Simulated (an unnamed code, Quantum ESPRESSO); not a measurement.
# honeycomb SnTe, layer by layer, part 6 of 8

Aim: screening, gap and ionisation potential of honeycomb SnTe against the number of layers.

Quantum ESPRESSO 7.5; plane-wave DFT, PBE, GBRV ultrasoft pseudopotentials; geometry by the unnamed code with PAW datasets.

So far. Step 13 (Electrostatic potential, 2 layers): The slope in the vacuum is 0.100 eV/Å for an applied 0.10 V/Å, as it should be. Step 14 (Bands along a path, 2 layers: no field): Along this path the valence top lies between K and Γ and the conduction bottom between Γ and M.

**16. Geometry from the unnamed code, 3 layers**

Level of this step: plane-wave DFT, PBE-D3(BJ), unnamed-code PAW (unnamed code).

System of this step: honeycomb SnTe, 3 layers, AA' stacking. The cell holds 6 atoms: 3 Te and 3 Sn. Cell: a = 4.180 Å, b = 4.180 Å, c = 28.670 Å, α = 90.0°, β = 90.0°, γ = 120.0°. It derives from SnTe. Vacuum lies along c.

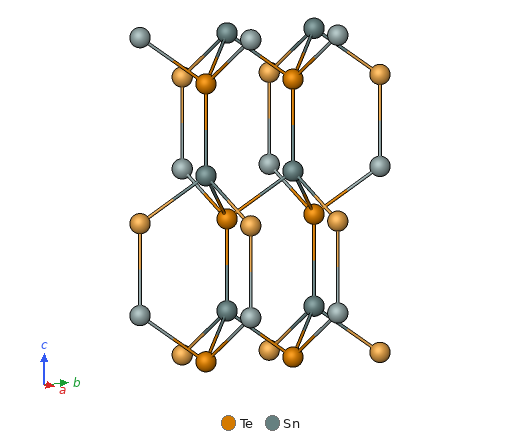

The cell of this step (tellurium orange, tin teal). 1×2×1 cells are drawn. Some periodic images of atoms are drawn too.

Contents of input.yaml:

```yaml
crystal:
  lattice:
    - [4.18, 0.0, 0.0]
    - [-2.09, 3.6199861878, 0.0]
    - [0.0, 0.0, 28.67]
  atoms:
    - { symbol: Te, position: [0.6666666667, 0.3333333333, 0.2964771538] }
    - { symbol: Sn, position: [0.3333333333, 0.6666666667, 0.3554237879] }
    - { symbol: Te, position: [0.3333333333, 0.6666666667, 0.4705266829] }
    - { symbol: Sn, position: [0.6666666667, 0.3333333333, 0.5294733171] }
    - { symbol: Te, position: [0.6666666667, 0.3333333333, 0.6445762121] }
    - { symbol: Sn, position: [0.3333333333, 0.6666666667, 0.7035228462] }
kpoints:
  mp_grid: { grid: [6, 6, 1] }
hamiltonian:
  xc: pbe
  dispersion: d3bj
scf:
  occupations: { method: fermi_dirac, width: 0.05 }
  convergence: { dr2_threshold: 1.0e-08 }
efield:
  axis: 3
  dipole_correction: true
  ramp_position: 0.97
  ramp_width: 0.04
relax:
  f_tol: 0.01
  cell: { fix: [c, alpha, beta] }
output:
  write_potential: true
  write_density: true
  volumetric_format: npy
```

Command:

```sh
dft run input.yaml --threads 4 --pin off --max-ram 8192MiB --backend cpu --events-out ev --progress --plain --runs-dir out
```

Numbers of over 12 decimals in the logs are rounded to 6 here.

What it wrote:

```text
[...]
Crystal: 6 atoms, lattice volume = 433.821 Å³
Basis set: ecut = 420 eV, 8381 PW (Γ), exchange–correlation on 60×60×384 points (8 copies of the dense FFT grid, shifted against one another)
Bands: 54, of which v1, the nominal top of the filled ones, is band 45 counted from 1 (44 counted from 0)
Symmetry: 6 space group operations
[...]
k-points: 7 of 36 (time reversal used)
[...]
SCF iter   1: F=—  HF=-39014.818738 eV  |F-HF|=—  |Δ(HF+E_count)|=         —  Δρ=1.15e-3  dr2=2.05e-2  ethr=1.77e-3  p=0.082 e·Å  D=3.43e-2 V/Å  ΔV_dip=-0.98 eV  dr2_dipole=3.06e-3  V_vac-E_F(+/−)=3.49/4.47 eV  ⟨swp⟩=8.7  Hψ=1641  notcnv=0  defer=1
[...]
SCF iter  10: F=-39014.817257 eV  HF=-39014.817257 eV  |F-HF|=3.25e-9  |Δ(HF+E_count)|=   2.82e-8  Δρ=7.53e-7  dr2=7.10e-9  ethr=1.11e-11  p=0.083 e·Å  D=3.48e-2 V/Å  ΔV_dip=-1.00 eV  dr2_dipole=2.11e-10  V_vac-E_F(+/−)=3.53/4.53 eV  ⟨swp⟩=7.1  Hψ=2415  notcnv=0
SCF 1 converged in 10 iterations: F = -39014.817257 eV  dr2 = 7.10e-9
[...]
relax step   1: F+E_penalty+E_count = -39014.81725704 eV  Δ(F+E_penalty+E_count) = +0.000e0 eV  max|allowed force component| = 4.792e-1 eV/Å  Δτ_max = 0.0000 Å  P = +0.703 GPa  Ω = 433.821 Å³  fix = [c, alpha, beta]  reactions: c +1.557 GPa  (10 SCF iters, accepted)
Crystal: 6 atoms, lattice volume = 440.022 Å³
Basis set: ecut = 420 eV, 8525 PW (Γ), exchange–correlation on 60×60×384 points (8 copies of the dense FFT grid, shifted against one another)
[...]
SCF iter   9: F=-39014.972381 eV  HF=-39014.972381 eV  |F-HF|=5.46e-9  |Δ(HF+E_count)|=   4.32e-8  Δρ=5.07e-7  dr2=7.83e-9  ethr=1.11e-11  p=0.108 e·Å  D=4.45e-2 V/Å  ΔV_dip=-1.27 eV  dr2_dipole=3.17e-9  V_vac-E_F(+/−)=3.44/4.72 eV  ⟨swp⟩=9.0  Hψ=2328  notcnv=0
SCF 2 converged in 9 iterations: F = -39014.972381 eV  dr2 = 7.83e-9
relax step   2: F+E_penalty+E_count = -39014.97238074 eV  Δ(F+E_penalty+E_count) = -1.551e-1 eV  max|allowed force component| = 2.849e-1 eV/Å  Δτ_max = 0.1948 Å  P = +0.320 GPa  Ω = 440.022 Å³  energy of the carried Pulay correction = -4.727e-4 eV  fix = [c, alpha, beta]  reactions: c +1.065 GPa  (9 SCF iters, accepted)
Crystal: 6 atoms, lattice volume = 437.024 Å³
Basis set: ecut = 420 eV, 8441 PW (Γ), exchange–correlation on 60×60×384 points (8 copies of the dense FFT grid, shifted against one another)
[...]
SCF iter   9: F=-39015.048307 eV  HF=-39015.048307 eV  |F-HF|=7.45e-9  |Δ(HF+E_count)|=   4.60e-8  Δρ=1.13e-6  dr2=9.76e-9  ethr=1.11e-11  p=0.124 e·Å  D=5.13e-2 V/Å  ΔV_dip=-1.47 eV  dr2_dipole=1.65e-9  V_vac-E_F(+/−)=3.43/4.91 eV  ⟨swp⟩=9.3  Hψ=2431  notcnv=0
SCF 3 converged in 9 iterations: F = -39015.048307 eV  dr2 = 9.76e-9
relax step   3: F+E_penalty+E_count = -39015.04830701 eV  Δ(F+E_penalty+E_count) = -7.593e-2 eV  max|allowed force component| = 2.231e-1 eV/Å  Δτ_max = 0.1937 Å  P = +0.003 GPa  Ω = 437.024 Å³  energy of the carried Pulay correction = -2.449e-4 eV  fix = [c, alpha, beta]  reactions: c +0.530 GPa  (9 SCF iters, accepted)
[...]
relax step   4: F+E_penalty+E_count = -39015.09767829 eV  Δ(F+E_penalty+E_count) = -4.937e-2 eV  max|allowed force component| = 8.035e-2 eV/Å  Δτ_max = 0.2000 Å  P = -0.062 GPa  Ω = 432.457 Å³  energy of the carried Pulay correction = +1.049e-4 eV  fix = [c, alpha, beta]  reactions: c +0.256 GPa  (11 SCF iters, accepted)
[...]
relax step   5: F+E_penalty+E_count = -39015.11492492 eV  Δ(F+E_penalty+E_count) = -1.725e-2 eV  max|allowed force component| = 8.245e-2 eV/Å  Δτ_max = 0.1700 Å  P = -0.059 GPa  Ω = 425.092 Å³  energy of the carried Pulay correction = +6.770e-4 eV  fix = [c, alpha, beta]  reactions: c -0.007 GPa  (10 SCF iters, accepted)
[...]
relax step   6: F+E_penalty+E_count = -39015.11639808 eV  Δ(F+E_penalty+E_count) = -1.473e-3 eV  max|allowed force component| = 1.062e-2 eV/Å  Δτ_max = 0.0418 Å  P = -0.002 GPa  Ω = 423.167 Å³  energy of the carried Pulay correction = +8.281e-4 eV  fix = [c, alpha, beta]  reactions: c +0.002 GPa  (9 SCF iters, accepted)
[...]
relax step   7: F+E_penalty+E_count = -39015.11644543 eV  Δ(F+E_penalty+E_count) = -4.734e-5 eV  max|allowed force component| = 4.105e-3 eV/Å  Δτ_max = 0.0105 Å  P = -0.002 GPa  Ω = 423.031 Å³  energy of the carried Pulay correction = +8.388e-4 eV  fix = [c, alpha, beta]  reactions: c -0.005 GPa  (8 SCF iters, accepted)
[...]
SCF iter   4: F=-39015.115680 eV  HF=-39015.115680 eV  |F-HF|=3.41e-9  |Δ(HF+E_count)|=   1.04e-8  Δρ=1.03e-6  dr2=4.33e-9  ethr=1.11e-11  p=0.119 e·Å  D=5.11e-2 V/Å  ΔV_dip=-1.47 eV  dr2_dipole=1.92e-9  V_vac-E_F(+/−)=3.55/5.02 eV  ⟨swp⟩=9.3  Hψ=2561  notcnv=0
SCF 8 converged in 4 iterations: F = -39015.115680 eV  dr2 = 4.33e-9
relax step   8: F+E_penalty+E_count = -39015.11567974 eV  Δ(F+E_penalty+E_count) = +7.657e-4 eV  max|allowed force component| = 4.026e-3 eV/Å  Δτ_max = 0.0000 Å  P = -0.002 GPa  Ω = 423.031 Å³  fix = [c, alpha, beta]  reactions: c -0.005 GPa  stress off target by 1.14e-3 GPa on what of the cell is left free  SCF on the basis re-selected at this cell (its energy is not comparable with the rows above)  (4 SCF iters)
[...]
WARN: The output density's exchange-correlation potential varies sharply where the density is thin. Do not read a vacuum level from v_tot or v_xc, or from such a field of the output density. On a cell that repeats whose density bears no net charge and no dipole along the vacuum's axis use v_es (v_loc + v_h of the components); under efield.dipole_correction with no amplitude use v_es + v_field, which holds any externa [...]
SCF converged after 4 iterations
Free energy (F): -39015.115680 eV
[...]
Internal energy: -39015.115181 eV  (E = F + TS)
E sigma→0 (E₀):  -39015.115431 eV
Entropy (-TS):   -0.000498 eV (-0.083 meV/atom)
Fermi energy:    1.829661 eV
Dipole field:    D = 0.051076 V/Å  (p = 0.119405 e·Å, saw-weighted, corrected)
Work function:   Φ+ = 3.5535 eV   Φ− = 5.0179 eV
[...]
--- Forces (eV/Å), atoms counted from 1 ---
  atom   1  Te    -0.00000000     0.00000000     0.00302888
  atom   2  Sn     0.00000000    -0.00000000    -0.00402373
  atom   3  Te     0.00000000    -0.00000000     0.00041411
  atom   4  Sn     0.00000000     0.00000000     0.00080567
  atom   5  Te     0.00000000     0.00000000    -0.00304183
  atom   6  Sn    -0.00000000    -0.00000000     0.00282902
  max |Σ_I F_I| component: 1.21e-5 eV/Å
--- Stress (GPa, compression-positive) ---
       -0.001143      -0.000000       0.000000
       -0.000000      -0.001143       0.000000
        0.000000       0.000000      -0.004867
  P = ⅓ Tr σ = -0.0024 GPa (-0.024 kbar)
--- Band table (eV; the first three rows and the last of 7) ---
  k-point 0: bands = [... 41 lower, 0.9315, 1.4072, 1.4273, 1.4273, 2.6232, 3.3303, 3.8494, 4.1964, ... 5 higher]
  k-point 1: bands = [... 41 lower, 0.5310, 0.6672, 1.0254, 1.5115, 2.8544, 3.3977, 3.9101, 4.2115, ... 5 higher]
  k-point 2: bands = [... 41 lower, -0.0695, 0.3741, 0.4233, 1.0410, 2.1440, 2.7618, 3.3637, 3.8891, ... 5 higher]
  k-point 6: bands = [... 41 lower, -0.6041, -0.4487, -0.0549, 0.4420, 2.2238, 2.7706, 3.3661, 3.9089, ... 5 higher]
--- Relaxed structure (7 steps of the walk, 7 accepted, 1 SCFs on fresh bases) ---
[...]
cell:  # Å, volume = 423.0311 Å³
    - [4.127689, 0.0, 0]
    - [-2.063845, 3.574684, 0]
    - [0, 0, 28.67]
  atoms:
    - { symbol: Te, position: [0.666667, 0.333333, 0.271213] }
    - { symbol: Sn, position: [0.333333, 0.666667, 0.330668] }
    - { symbol: Te, position: [0.333333, 0.666667, 0.470126] }
    - { symbol: Sn, position: [0.666667, 0.333333, 0.529728] }
    - { symbol: Te, position: [0.666667, 0.333333, 0.669330] }
    - { symbol: Sn, position: [0.333333, 0.666667, 0.728936] }
```

The job ended after 35 s (4 threads of Arm Neoverse V1, shared host; peak memory 0.88 GiB).

The steps of the relaxation:

```
step  energy less that of the first step (eV)  largest force component (eV/Å)  pressure (GPa)  volume (Å³)
   1                                   0.0000                          0.4792            0.70       433.82
   2                                  -0.1551                          0.2848            0.32       440.02
   3                                  -0.2310                          0.2231            0.00       437.02
   4                                  -0.2804                          0.0804           -0.06       432.46
   5                                  -0.2977                          0.0824           -0.06       425.09
   6                                  -0.2991                          0.0106            0.00       423.17
   7                                  -0.2992                          0.0041            0.00       423.03
  8*                                  -0.2984                          0.0040            0.00       423.03
```

Relaxation steps marked * repeat the geometry before them on a plane-wave basis chosen anew for their cell, so energy and pressure can jump there.

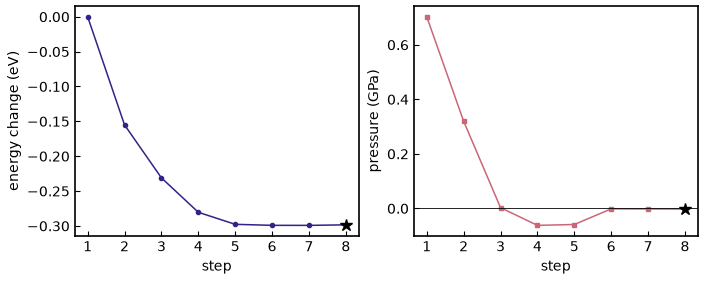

Energy and pressure along the relaxation. Stars mark steps on a basis chosen anew.

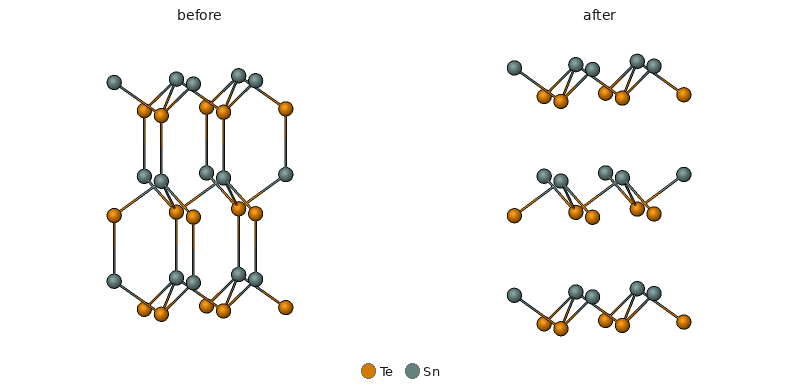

Before and after, at one scale.

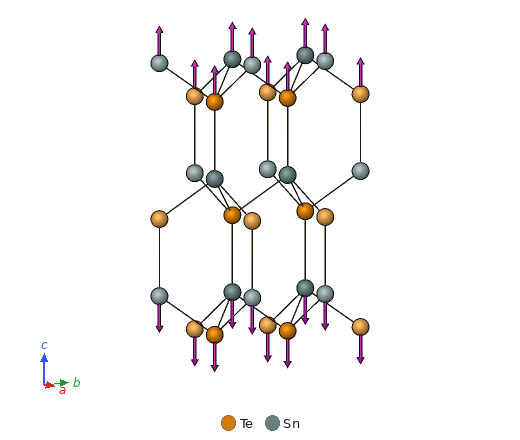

Displacements in the relaxation, exaggerated, measured against the changing cell; the longest in the cell stands for 0.73 Å. 1×2×1 cells are drawn. Some periodic images of atoms are drawn too.

| cell as run | before | after | change |
| --- | --- | --- | --- |
| a (Å) | 4.180 | 4.128 | -1.3 % |
| b (Å) | 4.180 | 4.128 | -1.3 % |

The atoms that moved most (Å, along periodic axes as changes of fractional coordinates times the final cell, across vacuum about the mean position):

```csv
atom,dx,dy,dz,length
Sn6,0.000,0.000,0.729,0.729
Te1,0.000,0.000,-0.724,0.724
Sn2,0.000,0.000,-0.710,0.710
Te5,0.000,0.000,0.710,0.710
Te3,0.000,0.000,-0.011,0.011
Sn4,0.000,0.000,0.007,0.007
```

The relaxed structure:

```xyz
6
Lattice="4.1277 0.0000 0.0000 -2.0638 3.5747 0.0000 0.0000 0.0000 28.6700" Properties=species:S:1:pos:R:3
Te    2.0638    1.1916    7.7757
Sn    0.0000    2.3831    9.4802
Te    0.0000    2.3831   13.4785
Sn    2.0638    1.1916   15.1873
Te    2.0638    1.1916   19.1897
Sn    0.0000    2.3831   20.8986
```

Numbers from this step:

```
free energy                                                      : -39015.1157 eV
energy at zero smearing                                          : -39015.1154 eV
Fermi energy                                                     : 1.830 eV
gap by band count                                                : 0.6325 eV
dipole along the normal                                          : 0.1194 e·Å
vacuum level at the upper face over a Fermi level inside the gap : 3.554 eV
vacuum level at the lower face over a Fermi level inside the gap : 5.018 eV
```

**17. Self-consistent run, 3 layers: no field**

Level of this step: plane-wave DFT, PBE, GBRV ultrasoft pseudopotentials (Quantum ESPRESSO 7.5).

Contents of n3.f0.in:

```
&control
  prefix = 'n3.f0'
  outdir = './out'
  pseudo_dir = './pseudo'
  calculation = 'scf'
  tprnfor = .true.
  tefield = .true.
  dipfield = .true.
/
&system
  ibrav = 0
  nat = 6
  ntyp = 2
  ecutwfc = 40
  ecutrho = 200
  occupations = 'smearing'
  smearing = 'fd'
  degauss = 0.004
  edir = 3
  emaxpos = 0.97
  eopreg = 0.04
  eamp = 0.0
  nbnd = 34
/
&electrons
  conv_thr = 1e-09
  mixing_beta = 0.4
  electron_maxstep = 120
  mixing_mode = 'plain'
/
ATOMIC_SPECIES
  Te  127.6000  te_pbe_v1.uspp.F.UPF
  Sn  118.7100  sn_pbe_v1.4.uspp.F.UPF
CELL_PARAMETERS angstrom
  4.12768917831291 0.00000000000000 0.00000000000000
  -2.06384458915645 3.57468368734509 -0.00000000000000
  0.00000000000000 0.00000000000000 28.67000000000000
ATOMIC_POSITIONS crystal
  Te  0.666666666667 0.333333333333 0.271212635657
  Sn  0.333333333333 0.666666666667 0.330667783508
  Te  0.333333333333 0.666666666667 0.470125736489
  Sn  0.666666666667 0.333333333333 0.529728042439
  Te  0.666666666667 0.333333333333 0.669330164628
  Sn  0.333333333333 0.666666666667 0.728935637279
K_POINTS automatic
  6 6 1 0 0 0
```

Command:

```sh
OMP_NUM_THREADS=1 mpirun -n 4 pw.x -nk 2 -in n3.f0.in > n3.f0.out
```

What it wrote:

```text
[banner, memory and clock lines left out]
Program PWSCF v.7.5 starts
[...]
number of electrons       =        60.00
     number of Kohn-Sham states=           34
     kinetic-energy cutoff     =      40.0000  Ry
     charge density cutoff     =     200.0000  Ry
[...]
number of k points=    20  Fermi-Dirac smearing, width (Ry)=  0.0040
[...]
Dense  grid:   136665 G-vectors     FFT dimensions: (  36,  36, 243)
[...]
negative rho (up, down):  2.624E-04 0.000E+00
[...]
Starting wfcs are   39 randomized atomic wfcs
[...]
negative rho (up, down):  2.994E-06 0.000E+00
[...]
estimated scf accuracy    <     486.69424611 Ry
[...]
estimated scf accuracy    <    8769.33419421 Ry
[...]
estimated scf accuracy    <    2134.87928512 Ry
[...]
estimated scf accuracy    <    1508.74027988 Ry
[...]
estimated scf accuracy    <     395.62788303 Ry
[...]
estimated scf accuracy    <     170.71838301 Ry
[...]
estimated scf accuracy    <      26.97712062 Ry
[...]
estimated scf accuracy    <       6.48794638 Ry
[...]
estimated scf accuracy    <      11.94311703 Ry
[...]
negative rho (up, down):  6.740E-02 0.000E+00
[...]
estimated scf accuracy    <      14.15260422 Ry
[...]
negative rho (up, down):  1.570E-05 0.000E+00
[...]
estimated scf accuracy    <     729.53532842 Ry
[...]
estimated scf accuracy    <       7.03442318 Ry
[...]
estimated scf accuracy    <       2.53605065 Ry
[...]
estimated scf accuracy    <       2.41500613 Ry
[...]
estimated scf accuracy    <       3.24335311 Ry
[...]
estimated scf accuracy    <       1.70000427 Ry
[...]
estimated scf accuracy    <       1.78182464 Ry
[...]
estimated scf accuracy    <       1.79936259 Ry
[...]
negative rho (up, down):  1.210E-08 0.000E+00
[...]
estimated scf accuracy    <       1.64534299 Ry
[...]
negative rho (up, down):  3.492E-02 0.000E+00
[...]
estimated scf accuracy    <       1.38282622 Ry
[...]
negative rho (up, down):  2.116E-02 0.000E+00
[...]
estimated scf accuracy    <       3.07459855 Ry
[...]
negative rho (up, down):  5.443E-03 0.000E+00
[...]
estimated scf accuracy    <       1.93475433 Ry
[...]
negative rho (up, down):  6.460E-03 0.000E+00
[...]
estimated scf accuracy    <       1.78807284 Ry
[...]
negative rho (up, down):  7.793E-03 0.000E+00
[...]
estimated scf accuracy    <       0.11349996 Ry
[...]
negative rho (up, down):  6.870E-03 0.000E+00
[...]
estimated scf accuracy    <       0.11748830 Ry
[...]
negative rho (up, down):  3.117E-03 0.000E+00
[...]
estimated scf accuracy    <       0.04787663 Ry
[...]
negative rho (up, down):  2.907E-03 0.000E+00
[...]
estimated scf accuracy    <       0.02568279 Ry
[...]
negative rho (up, down):  1.110E-03 0.000E+00
[...]
estimated scf accuracy    <       0.00765828 Ry
[...]
negative rho (up, down):  7.573E-04 0.000E+00
[...]
estimated scf accuracy    <       0.00278601 Ry
[...]
negative rho (up, down):  2.678E-04 0.000E+00
[...]
estimated scf accuracy    <       0.00065844 Ry
[...]
negative rho (up, down):  1.864E-04 0.000E+00
[...]
estimated scf accuracy    <       0.00039280 Ry
[...]
negative rho (up, down):  6.462E-05 0.000E+00
[...]
estimated scf accuracy    <       0.00024876 Ry
[...]
negative rho (up, down):  4.537E-05 0.000E+00
[...]
estimated scf accuracy    <       0.00002292 Ry
[...]
negative rho (up, down):  3.953E-05 0.000E+00
[...]
estimated scf accuracy    <       0.00000403 Ry
[...]
negative rho (up, down):  4.154E-05 0.000E+00
[...]
estimated scf accuracy    <       0.00000301 Ry
[...]
negative rho (up, down):  4.540E-05 0.000E+00
[...]
estimated scf accuracy    <       0.00000011 Ry
[...]
negative rho (up, down):  4.597E-05 0.000E+00
[...]
estimated scf accuracy    <       0.00000013 Ry
[...]
negative rho (up, down):  4.740E-05 0.000E+00
[...]
estimated scf accuracy    <          9.2E-09 Ry
[...]
negative rho (up, down):  4.779E-05 0.000E+00
[...]
Total length         52.0113 bohr
[...]
estimated scf accuracy    <       0.00000001 Ry
[...]
negative rho (up, down):  4.809E-05 0.000E+00
[...]
Computed dipole along edir(3) :
        Dipole                0.2227 Ry au,          0.5661 Debye
        Dipole field          0.0010 Ry au,
        Potential amp.       -0.1020 Ry
        Total length         52.0113 bohr
[...]
the Fermi energy is     1.1776 ev
!    total energy              =    -557.28097760 Ry
     estimated scf accuracy    <          1.7E-10 Ry
     smearing contrib. (-TS)   =      -0.00006573 Ry
     internal energy E=F+TS    =    -557.28091187 Ry
[...]
one-electron contribution =   -1703.47163627 Ry
     hartree contribution      =     872.61401088 Ry
     xc contribution           =    -172.09867053 Ry
     ewald contribution        =     445.67516566 Ry
     electric field correction =       0.00021838 Ry
     convergence has been achieved in  40 iterations
     negative rho (up, down):  4.809E-05 0.000E+00
[...]
Total force =     0.004493     Total SCF correction =     0.000055
[...]
```

Numbers from this step:

```
free energy                          : -7582.1940 eV
energy at zero smearing              : -7582.1935 eV
Fermi energy                         : 1.178 eV
dipole along the normal              : 0.1179 e·Å
valence top, on the run's zero       : 0.8622 eV
conduction bottom, on the run's zero : 1.489 eV
gap by band count                    : 0.6263 eV
```

**18. Electrostatic potential, 3 layers**

Contents of n3.f0.pot.in:

```
&inputpp
  prefix = 'n3.f0'
  outdir = './out'
  filplot = 'n3.f0.pot.dat'
  plot_num = 11
/
```

Command:

```sh
OMP_NUM_THREADS=1 mpirun -n 4 pp.x -in n3.f0.pot.in > n3.f0.pot.out
```

Numbers from this step:

| Item | Value |
| --- | --- |
| slope of the potential above | 3.26e-4 eV/Å |
| upper vacuum line continued to the top atoms, over the valence top | 3.876 eV |
| slope of the potential below | -9.91e-5 eV/Å |
| lower vacuum line continued to the bottom atoms, over the valence top | 5.323 eV |
| vacuum level at the upper face over the valence top of the mesh | 3.878 eV |
| vacuum level at the lower face over the valence top of the mesh | 5.323 eV |

(Part 6 of 8 ends here.)

[Logs are printed without paths, hosts, clocks, repeated set-up lines and the standing remarks that a program may print on its own settings, such as how far it seeks lower states.]

[Hosts, paths, dates, database ids (printed as entryN), source tags and the programs' standing remarks are cut or masked in the printed files.]

[Maps of the electrostatic potential energy from the unnamed code leave out the sawtooth potential of an applied field or a dipole correction, so their vacuum need not be flat; planar profiles and work functions include it.]
